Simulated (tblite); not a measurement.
Run report: Si2NH7O, geometry relaxation (part 1 of 3)

System: Si2NH7O, SMILES N[SiH2]O[SiH3].
Method: GFN2-xTB geometry optimisation, gas phase (tblite 0.8.0).

It belongs to a series of runs on one base structure; here: H on Si replaced by OSiH3.

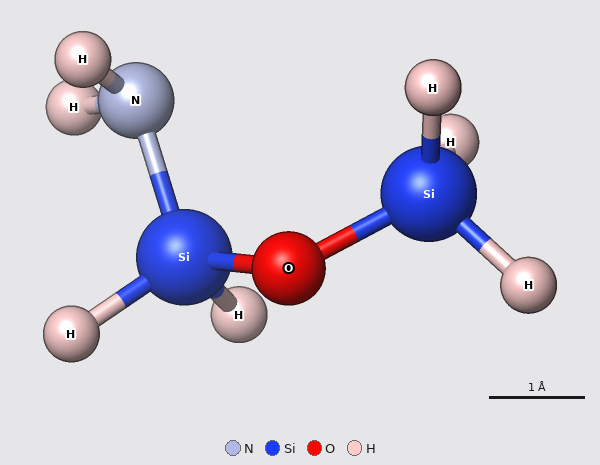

Figure 1. The input geometry (ball-and-stick view, seen at a tilt).

## Results in brief

| quantity | value |
| --- | --- |
| outcome | converged |
| total energy | −384.9019 eV |
| hardware | 1 CPU thread, shared host |
| peak memory | 0.18 GiB |

## Input
```
{"job": {"kind": "relax", "xc": "GFN2-xTB", "basis": "xTB"}, "charge": 0, "multiplicity": 1}
N     -1.635600     0.451300    -0.761600
Si    -0.823700    -0.502200     0.481100
O      0.689100     0.125400     0.961300
Si     1.860200     0.202300    -0.250300
H     -1.906000     1.415700    -0.416300
H     -2.539900    -0.062200    -0.984100
H     -1.674200    -0.547600     1.695300
H     -0.673200    -1.884200     0.007200
H      1.503400    -0.425000    -1.512300
H      3.085600    -0.392600     0.310300
H      2.119700     1.621600    -0.516500
```

The first line tells a small driver script what to run in tblite; the rest is the geometry in Å.

Launched with:
```bash
OMP_NUM_THREADS=1 python <driver script> task.json out
```

## Log
```
step      E/eV     max force
  0    -384.24579    2.417
  1    -384.43129    1.702
  2    -384.54681    1.068
  3    -384.59564    0.746
  4    -384.64078    0.658
  5    -384.67033    0.626
  6    -384.70466    0.541
  7    -384.72905    0.474
  8    -384.74475    0.354
  9    -384.75790    0.416
 10    -384.77364    0.430
 11    -384.79294    0.442
 12    -384.81080    0.423
 13    -384.82053    0.263
 14    -384.82381    0.168
 15    -384.82667    0.173
 16    -384.83077    0.208
 17    -384.83557    0.258
 18    -384.84106    0.231
 19    -384.84646    0.193
 20    -384.85116    0.171
 21    -384.85450    0.135
 22    -384.85717    0.142
 23    -384.86105    0.191
 24    -384.86665    0.222
 25    -384.87216    0.194
 26    -384.87586    0.131
 27    -384.87865    0.146
 28    -384.88184    0.188
 29    -384.88558    0.197
 30    -384.88873    0.132
 31    -384.89052    0.128
 32    -384.89177    0.112
 33    -384.89323    0.122
 34    -384.89470    0.120
 35    -384.89579    0.088
 36    -384.89663    0.067
 37    -384.89739    0.066
 38    -384.89806    0.069
 39    -384.89879    0.053
 40    -384.89932    0.046
 41    -384.89955    0.035
 42    -384.89968    0.038
 43    -384.89982    0.042
 44    -384.90001    0.045
 45    -384.90021    0.035
 46    -384.90035    0.024
 47    -384.90041    0.017
 48    -384.90045    0.017
 49    -384.90051    0.021
 50    -384.90059    0.036
 51    -384.90068    0.024
 52    -384.90076    0.034
 53    -384.90083    0.022
 54    -384.90090    0.027
 55    -384.90097    0.035
 56    -384.90107    0.032
 57    -384.90122    0.040
 58    -384.90140    0.041
 59    -384.90155    0.027
 60    -384.90162    0.020
 61    -384.90167    0.019
 62    -384.90172    0.020
 63    -384.90180    0.025
 64    -384.90187    0.029
 65    -384.90191    0.010
```

## Trajectory as extended XYZ (Å, eV, eV/Å), 66 frames, from step=0 to step=65
```
11
Properties=species:S:1:pos:R:3:forces:R:3 step=0 energy=-384.24579
N    -1.6356    0.4513   -0.7616   -1.4170  -0.0120   0.8980
Si   -0.8237   -0.5022    0.4811    0.3400   0.5220   0.7650
O     0.6891    0.1254    0.9613   -0.8270  -0.7720  -2.1360
Si    1.8602    0.2023   -0.2503    0.0620   0.4490   1.0460
H    -1.9060    1.4157   -0.4163    0.4230  -1.4630  -0.6810
H    -2.5399   -0.0622   -0.9841    1.4310   1.0940   0.1350
H    -1.6742   -0.5476    1.6953    0.4830   0.1270  -0.0470
H    -0.6732   -1.8842    0.0072    0.0930   0.2800  -0.1180
H     1.5034   -0.4250   -1.5123   -0.1080  -0.1490   0.0010
H     3.0856   -0.3926    0.3103   -0.3230  -0.0360   0.0360
H     2.1197    1.6216   -0.5165   -0.1590  -0.0390   0.1010
11
Properties=species:S:1:pos:R:3:forces:R:3 step=1 energy=-384.43129
N    -1.6558    0.4512   -0.7488    0.0330  -0.3940   0.9200
Si   -0.8189   -0.4947    0.4921   -0.1370   0.2330   0.2120
O     0.6773    0.1144    0.9308   -0.6050  -0.5070  -1.5080
Si    1.8611    0.2087   -0.2354    0.1090   0.2350   0.3090
H    -1.9000    1.3948   -0.4260    0.1250  -0.5330  -0.3610
H    -2.5194   -0.0466   -0.9822    0.3820   0.5000  -0.0940
H    -1.6673   -0.5458    1.6946    0.4190   0.1350   0.1160
H    -0.6718   -1.8802    0.0055    0.0620   0.3650  -0.0730
H     1.5019   -0.4271   -1.5123   -0.0090  -0.0140   0.2380
H     3.0810   -0.3932    0.3108   -0.2340  -0.0690   0.1210
H     2.1174    1.6211   -0.5151   -0.1450   0.0480   0.1200
11
Properties=species:S:1:pos:R:3:forces:R:3 step=2 energy=-384.54681
N    -1.6619    0.4406   -0.7197    0.8100  -0.4650   0.5180
Si   -0.8209   -0.4859    0.5015   -0.5850  -0.4030  -0.0830
O     0.6570    0.0970    0.8799   -0.1140  -0.0850  -0.6360
Si    1.8644    0.2172   -0.2220    0.1980   0.0290  -0.4130
H    -1.8945    1.3734   -0.4391   -0.0310   0.4140  -0.0400
H    -2.5021   -0.0278   -0.9841   -0.4420  -0.1050  -0.3370
H    -1.6537   -0.5415    1.6975    0.3030   0.1280   0.3560
H    -0.6697   -1.8690    0.0030    0.0060   0.3450  -0.0520
H     1.5011   -0.4282   -1.5059    0.0830   0.0750   0.3370
H     3.0731   -0.3952    0.3142   -0.1140  -0.1060   0.2190
H     2.1127    1.6222   -0.5114   -0.1150   0.1720   0.1310
11
Properties=species:S:1:pos:R:3:forces:R:3 step=3 energy=-384.59564
N    -1.6546    0.4299   -0.7003    0.2390  -0.1380   0.0420
Si   -0.8304   -0.4892    0.5053   -0.4160  -0.6160   0.0630
O     0.6472    0.0885    0.8485    0.0340   0.0520  -0.2860
Si    1.8689    0.2215   -0.2221    0.1920  -0.0230  -0.5360
H    -1.8921    1.3701   -0.4454    0.0660   0.3810  -0.0170
H    -2.5004   -0.0210   -0.9900   -0.2680  -0.1080  -0.2960
H    -1.6433   -0.5378    1.7044    0.2110   0.1060   0.5060
H    -0.6688   -1.8592    0.0010   -0.0240   0.1710  -0.0860
H     1.5020   -0.4277   -1.4985    0.1070   0.0600   0.2420
H     3.0680   -0.3977    0.3190   -0.0550  -0.1140   0.2470
H     2.1090    1.6254   -0.5078   -0.0870   0.2290   0.1220
11
Properties=species:S:1:pos:R:3:forces:R:3 step=4 energy=-384.64078
N    -1.6493    0.4183   -0.6810   -0.3670   0.2310  -0.3640
Si   -0.8467   -0.5052    0.5130   -0.0530  -0.3960   0.2130
O     0.6369    0.0800    0.8083    0.0630   0.0990  -0.0370
Si    1.8775    0.2259   -0.2319    0.1250   0.0010  -0.3480
H    -1.8867    1.3710   -0.4537    0.1920   0.1700  -0.0100
H    -2.4997   -0.0140   -1.0015   -0.0620  -0.0710  -0.2220
H    -1.6279   -0.5316    1.7227    0.1090   0.0690   0.6450
H    -0.6683   -1.8463   -0.0033   -0.0460  -0.2200  -0.1820
H     1.5050   -0.4264   -1.4866    0.1000  -0.0350  -0.0380
H     3.0614   -0.4027    0.3293   -0.0150  -0.0960   0.2390
H     2.1032    1.6336   -0.5015   -0.0470   0.2490   0.1030
11
Properties=species:S:1:pos:R:3:forces:R:3 step=5 energy=-384.67033
N    -1.6511    0.4142   -0.6734   -0.4770   0.1980  -0.3540
Si   -0.8583   -0.5213    0.5218    0.0540   0.0130   0.1460
O     0.6304    0.0756    0.7796    0.0530   0.0860   0.0500
Si    1.8854    0.2293   -0.2435    0.0570   0.0620  -0.0610
H    -1.8798    1.3742   -0.4594    0.2160   0.0600   0.0020
H    -2.5007   -0.0104   -1.0132    0.0170  -0.0240  -0.1670
H    -1.6154   -0.5263    1.7464    0.1040   0.0440   0.6120
H    -0.6687   -1.8420   -0.0097   -0.0630  -0.4650  -0.2330
H     1.5087   -0.4264   -1.4796    0.0820  -0.1260  -0.2850
H     3.0565   -0.4077    0.3404   -0.0230  -0.0570   0.2000
H     2.0985    1.6435   -0.4954   -0.0190   0.2090   0.0900
11
Properties=species:S:1:pos:R:3:forces:R:3 step=6 energy=-384.70466
N    -1.6590    0.4104   -0.6686   -0.3940   0.1050  -0.1510
Si   -0.8731   -0.5387    0.5337    0.1130   0.3580   0.0010
O     0.6232    0.0716    0.7445   -0.0080   0.0480   0.1180
Si    1.8962    0.2351   -0.2583   -0.0400   0.1040   0.2390
H    -1.8674    1.3806   -0.4662    0.1980  -0.1090  -0.0120
H    -2.5034   -0.0069   -1.0315    0.0260   0.0330  -0.1130
H    -1.5972   -0.5186    1.7878    0.1830   0.0140   0.3910
H    -0.6706   -1.8463   -0.0223   -0.1180  -0.4940  -0.1850
H     1.5150   -0.4292   -1.4773    0.0880  -0.1830  -0.4860
H     3.0496   -0.4150    0.3581   -0.0600   0.0130   0.1260
H     2.0922    1.6597   -0.4859    0.0110   0.1120   0.0730
11
Properties=species:S:1:pos:R:3:forces:R:3 step=7 energy=-384.72905
N    -1.6694    0.4085   -0.6668   -0.2260  -0.0450   0.0400
Si   -0.8838   -0.5468    0.5418    0.1110   0.3570  -0.1180
O     0.6178    0.0698    0.7204   -0.0520   0.0250   0.1500
Si    1.9039    0.2410   -0.2667   -0.1380   0.0500   0.2740
H    -1.8548    1.3849   -0.4713    0.1330  -0.1580  -0.0300
H    -2.5070   -0.0045   -1.0484    0.0020   0.0810  -0.0720
H    -1.5793   -0.5124    1.8267    0.2810  -0.0080   0.1120
H    -0.6745   -1.8575   -0.0350   -0.1870  -0.2690  -0.0460
H     1.5218   -0.4343   -1.4839    0.1450  -0.1190  -0.4350
H     3.0431   -0.4203    0.3743   -0.0960   0.0730   0.0630
H     2.0875    1.6743   -0.4771    0.0280   0.0120   0.0620
11
Properties=species:S:1:pos:R:3:forces:R:3 step=8 energy=-384.74475
N    -1.6789    0.4068   -0.6662   -0.0510  -0.1220   0.1490
Si   -0.8881   -0.5465    0.5437    0.0520   0.1640  -0.1380
O     0.6144    0.0701    0.7115   -0.0540   0.0270   0.1450
Si    1.9055    0.2447   -0.2682   -0.1780  -0.0290   0.1300
H    -1.8452    1.3859   -0.4743    0.0680  -0.1250  -0.0470
H    -2.5104   -0.0025   -1.0598   -0.0640   0.0850  -0.0660
H    -1.5636   -0.5091    1.8514    0.3420  -0.0140  -0.0890
H    -0.6807   -1.8687   -0.0428   -0.2280  -0.0250   0.0760
H     1.5290   -0.4391   -1.4955    0.2040  -0.0020  -0.2470
H     3.0378   -0.4219    0.3850   -0.1180   0.1020   0.0290
H     2.0854    1.6830   -0.4708    0.0270  -0.0610   0.0580
11
Properties=species:S:1:pos:R:3:forces:R:3 step=9 energy=-384.75790
N    -1.6877    0.4039   -0.6641    0.0470  -0.1530   0.1520
Si   -0.8897   -0.5436    0.5425   -0.0110  -0.0710  -0.0790
O     0.6115    0.0715    0.7097   -0.0390   0.0340   0.1170
Si    1.9028    0.2464   -0.2673   -0.1550  -0.0790  -0.0380
H    -1.8366    1.3844   -0.4773    0.0170  -0.0470  -0.0550
H    -2.5145    0.0003   -1.0695   -0.1000   0.0770  -0.0550
H    -1.5452   -0.5071    1.8679    0.3590  -0.0140  -0.2100
H    -0.6903   -1.8779   -0.0469   -0.2400   0.1550   0.1530
H     1.5388   -0.4425   -1.5094    0.2370   0.1040  -0.0520
H     3.0316   -0.4209    0.3934   -0.1290   0.1110   0.0120
H     2.0846    1.6882   -0.4650    0.0140  -0.1180   0.0550
11
Properties=species:S:1:pos:R:3:forces:R:3 step=10 energy=-384.77364
N    -1.6988    0.3975   -0.6589    0.0840  -0.1060   0.0880
Si   -0.8918   -0.5417    0.5403   -0.0500  -0.2980   0.0270
O     0.6069    0.0737    0.7088   -0.0190   0.0340   0.0620
Si    1.8968    0.2472   -0.2669   -0.0890  -0.1020  -0.1870
H    -1.8255    1.3813   -0.4823   -0.0200   0.0160  -0.0630
H    -2.5208    0.0057   -1.0826   -0.1140   0.0550  -0.0290
H    -1.5151   -0.5047    1.8845    0.3290  -0.0120  -0.2760
H    -0.7069   -1.8865   -0.0492   -0.2290   0.2750   0.1980
H     1.5557   -0.4445   -1.5274    0.2420   0.1980   0.1370
H     3.0212   -0.4175    0.4043   -0.1300   0.1060  -0.0020
H     2.0838    1.6923   -0.4567   -0.0050  -0.1660   0.0440
11
Properties=species:S:1:pos:R:3:forces:R:3 step=11 energy=-384.79294
N    -1.7134    0.3872   -0.6496    0.0450  -0.0190  -0.0270
Si   -0.8955   -0.5442    0.5391   -0.0580  -0.4210   0.1210
O     0.5995    0.0763    0.7057    0.0090   0.0200  -0.0210
Si    1.8877    0.2472   -0.2687    0.0010  -0.0950  -0.2700
H    -1.8105    1.3762   -0.4908   -0.0390   0.0580  -0.0630
H    -2.5301    0.0149   -1.1005   -0.0780   0.0270   0.0300
H    -1.4686   -0.5016    1.9020    0.2360  -0.0150  -0.2620
H    -0.7330   -1.8930   -0.0489   -0.1900   0.2910   0.2000
H     1.5825   -0.4438   -1.5486    0.2100   0.2610   0.2830
H     3.0045   -0.4112    0.4189   -0.1080   0.0820  -0.0120
H     2.0822    1.6945   -0.4446   -0.0260  -0.1880   0.0210
11
Properties=species:S:1:pos:R:3:forces:R:3 step=12 energy=-384.81080
N    -1.7276    0.3762   -0.6391   -0.0070   0.0720  -0.1080
Si   -0.9001   -0.5523    0.5405   -0.0380  -0.3120   0.1110
O     0.5911    0.0779    0.6990    0.0310  -0.0090  -0.1030
Si    1.8791    0.2464   -0.2736    0.0680  -0.0610  -0.2270
H    -1.7960    1.3706   -0.5012   -0.0310   0.0540  -0.0500
H    -2.5391    0.0257   -1.1172   -0.0340  -0.0150   0.0900
H    -1.4179   -0.4987    1.9147    0.0990  -0.0220  -0.1390
H    -0.7620   -1.8943   -0.0454   -0.1380   0.1530   0.1410
H     1.6123   -0.4385   -1.5646    0.1490   0.2530   0.3040
H     2.9856   -0.4035    0.4331   -0.0600   0.0420  -0.0090
H     2.0799    1.6933   -0.4322   -0.0380  -0.1560  -0.0090
11
Properties=species:S:1:pos:R:3:forces:R:3 step=13 energy=-384.82053
N    -1.7355    0.3701   -0.6327   -0.0070   0.0730  -0.1060
Si   -0.9040   -0.5615    0.5433   -0.0080  -0.0450   0.0070
O     0.5856    0.0774    0.6893    0.0290  -0.0390  -0.1340
Si    1.8758    0.2454   -0.2793    0.0790  -0.0130  -0.0690
H    -1.7881    1.3672   -0.5088   -0.0140   0.0550  -0.0260
H    -2.5440    0.0326   -1.1251   -0.0260  -0.0500   0.1140
H    -1.3863   -0.4972    1.9196   -0.0050  -0.0250   0.0120
H    -0.7810   -1.8916   -0.0410   -0.1030  -0.0540   0.0570
H     1.6321   -0.4308   -1.5675    0.0940   0.1750   0.1730
H     2.9732   -0.3986    0.4413   -0.0090   0.0080   0.0030
H     2.0776    1.6897   -0.4252   -0.0310  -0.0840  -0.0320
11
Properties=species:S:1:pos:R:3:forces:R:3 step=14 energy=-384.82381
N    -1.7379    0.3687   -0.6312    0.0110   0.0640  -0.0740
Si   -0.9063   -0.5657    0.5449    0.0050   0.0870  -0.0460
O     0.5836    0.0757    0.6807    0.0140  -0.0520  -0.1150
Si    1.8769    0.2454   -0.2827    0.0700   0.0190   0.0560
H    -1.7854    1.3671   -0.5123   -0.0080   0.0350  -0.0190
H    -2.5458    0.0344   -1.1263   -0.0370  -0.0590   0.1130
H    -1.3755   -0.4967    1.9231   -0.0310  -0.0260   0.0470
H    -0.7887   -1.8914   -0.0391   -0.0950  -0.1360   0.0260
H     1.6401   -0.4253   -1.5647    0.0700   0.1020   0.0370
H     2.9687   -0.3973    0.4447    0.0200  -0.0040   0.0130
H     2.0758    1.6877   -0.4231   -0.0180  -0.0310  -0.0400
11
Properties=species:S:1:pos:R:3:forces:R:3 step=15 energy=-384.82667
N    -1.7394    0.3691   -0.6318    0.0360   0.0270  -0.0350
Si   -0.9081   -0.5675    0.5452   -0.0060   0.1340  -0.0810
O     0.5824    0.0735    0.6720   -0.0060  -0.0570  -0.0770
Si    1.8791    0.2457   -0.2842    0.0630   0.0400   0.1360
H    -1.7836    1.3679   -0.5153   -0.0110   0.0310  -0.0170
H    -2.5482    0.0344   -1.1248   -0.0480  -0.0520   0.1090
H    -1.3681   -0.4969    1.9265   -0.0380  -0.0230   0.0420
H    -0.7966   -1.8938   -0.0370   -0.0920  -0.1450   0.0200
H     1.6476   -0.4189   -1.5618    0.0510   0.0350  -0.0840
H     2.9658   -0.3964    0.4476    0.0520  -0.0180   0.0300
H     2.0742    1.6856   -0.4224   -0.0030   0.0290  -0.0420
11
Properties=species:S:1:pos:R:3:forces:R:3 step=16 energy=-384.83077
N    -1.7412    0.3705   -0.6344    0.0620  -0.0080   0.0110
Si   -0.9104   -0.5679    0.5437   -0.0330   0.1080  -0.0910
O     0.5811    0.0697    0.6600   -0.0320  -0.0590  -0.0190
Si    1.8834    0.2465   -0.2840    0.0540   0.0500   0.1690
H    -1.7813    1.3700   -0.5198   -0.0210   0.0100  -0.0250
H    -2.5530    0.0331   -1.1202   -0.0580  -0.0300   0.1030
H    -1.3575   -0.4979    1.9316   -0.0380  -0.0150  -0.0010
H    -0.8108   -1.9005   -0.0330   -0.0890  -0.0940   0.0320
H     1.6604   -0.4088   -1.5601    0.0350  -0.0360  -0.2020
H     2.9628   -0.3952    0.4523    0.1020  -0.0410   0.0620
H     2.0720    1.6830   -0.4223    0.0190   0.1150  -0.0380
11
Properties=species:S:1:pos:R:3:forces:R:3 step=17 energy=-384.83557
N    -1.7425    0.3730   -0.6390    0.0660  -0.0530   0.0390
Si   -0.9132   -0.5669    0.5397   -0.0660   0.0170  -0.0640
O     0.5797    0.0646    0.6478   -0.0450  -0.0590   0.0320
Si    1.8891    0.2479   -0.2809    0.0370   0.0360   0.1120
H    -1.7792    1.3730   -0.5255   -0.0360  -0.0050  -0.0350
H    -2.5605    0.0304   -1.1116   -0.0560   0.0100   0.0990
H    -1.3458   -0.4999    1.9360   -0.0370  -0.0030  -0.0600
H    -0.8307   -1.9105   -0.0264   -0.0800   0.0010   0.0490
H     1.6773   -0.3962   -1.5619    0.0300  -0.0760  -0.2450
H     2.9614   -0.3940    0.4588    0.1480  -0.0630   0.0970
H     2.0700    1.6812   -0.4232    0.0390   0.1940  -0.0240
11
Properties=species:S:1:pos:R:3:forces:R:3 step=18 energy=-384.84106
N    -1.7434    0.3757   -0.6451    0.0380  -0.0710   0.0430
Si   -0.9172   -0.5655    0.5338   -0.0750  -0.1000   0.0030
O     0.5779    0.0577    0.6352   -0.0300  -0.0570   0.0580
Si    1.8964    0.2497   -0.2757    0.0180   0.0090  -0.0110
H    -1.7779    1.3766   -0.5328   -0.0460  -0.0390  -0.0460
H    -2.5706    0.0271   -1.0983   -0.0470   0.0570   0.0900
H    -1.3330   -0.5026    1.9390   -0.0440   0.0150  -0.1160
H    -0.8567   -1.9227   -0.0170   -0.0640   0.1050   0.0580
H     1.6985   -0.3818   -1.5682    0.0370  -0.0780  -0.1970
H     2.9629   -0.3936    0.4682    0.1620  -0.0660   0.1150
H     2.0685    1.6822   -0.4251    0.0520   0.2250   0.0020
11
Properties=species:S:1:pos:R:3:forces:R:3 step=19 energy=-384.84646
N    -1.7434    0.3777   -0.6513   -0.0160  -0.0830   0.0280
Si   -0.9219   -0.5654    0.5277   -0.0440  -0.1680   0.0660
O     0.5760    0.0494    0.6241    0.0160  -0.0570   0.0470
Si    1.9043    0.2515   -0.2705    0.0080  -0.0080  -0.1260
H    -1.7781    1.3793   -0.5407   -0.0430  -0.0590  -0.0460
H    -2.5813    0.0245   -1.0818   -0.0400   0.0920   0.0730
H    -1.3229   -0.5054    1.9384   -0.0610   0.0340  -0.1250
H    -0.8836   -1.9331   -0.0061   -0.0450   0.1610   0.0450
H     1.7200   -0.3681   -1.5772    0.0500  -0.0550  -0.0930
H     2.9681   -0.3943    0.4789    0.1210  -0.0370   0.0950
H     2.0681    1.6867   -0.4275    0.0530   0.1820   0.0380
11
Properties=species:S:1:pos:R:3:forces:R:3 step=20 energy=-384.85116
N    -1.7435    0.3774   -0.6552   -0.0570  -0.0540   0.0140
Si   -0.9267   -0.5677    0.5239    0.0210  -0.1390   0.0930
O     0.5746    0.0408    0.6145    0.0690  -0.0600   0.0090
Si    1.9112    0.2532   -0.2679    0.0120  -0.0110  -0.1700
H    -1.7791    1.3800   -0.5484   -0.0220  -0.0830  -0.0350
H    -2.5908    0.0244   -1.0666   -0.0580   0.0890   0.0440
H    -1.3160   -0.5070    1.9358   -0.0850   0.0490  -0.0840
H    -0.9067   -1.9388    0.0036   -0.0270   0.1340   0.0100
H     1.7387   -0.3580   -1.5865    0.0620  -0.0270   0.0080
H     2.9747   -0.3957    0.4897    0.0390   0.0180   0.0390
H     2.0688    1.6940   -0.4288    0.0460   0.0830   0.0710
```

The GFN2-xTB geometry optimisation behind this (11 atoms in its input) took 0.49 s on one thread of Arm Neoverse N1. The machine was shared with other jobs.
